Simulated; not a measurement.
# P on Ta(110): the work function

The potential energy of an electron, averaged over planes parallel to the surface, for a clean slab of Ta(110) and one with P on its upper face (PBE). Zero is each slab's Fermi level.

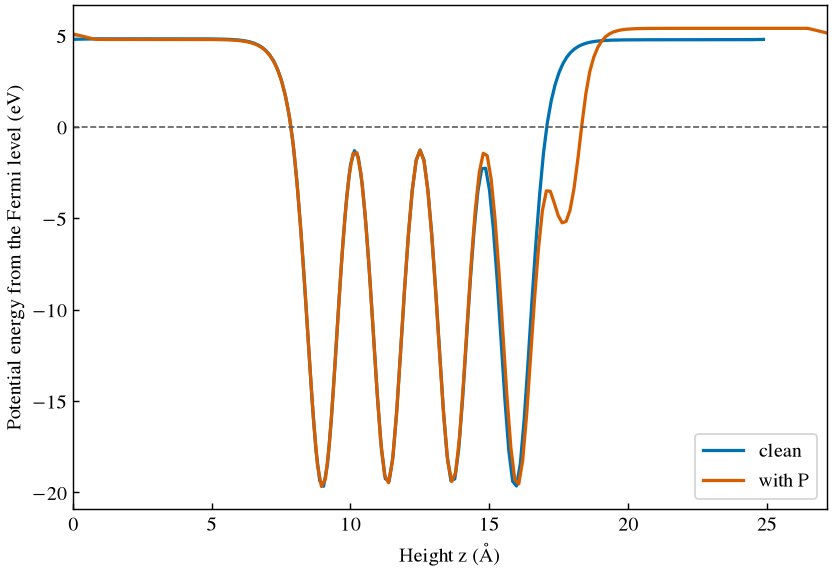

There is one P atom to 15.5 Å² of surface. P raises the work function of the covered face from 4.77 to 5.39 eV; the bare lower face of the same slab stays at 4.79 eV. A rise means that the layer carries a dipole with its negative end outwards, of 0.05 e Å for each adsorbate. The slopes at the cell's edges are the counter-step of the dipole correction.

Values given without a source come from calculations.

Run times and hardware (PBE, cutoff 420 eV), all on 4 threads of Arm Neoverse V1, shared host:

| run | formula | atoms | k-mesh | wall time |
| --- | --- | --- | --- | --- |
| relaxation of atoms | Ta | 4 | 12×12×1 | 19 s |
| relaxation of atoms and DOS | Ta8P | 18 | 6×6×1 | 9.7 min |
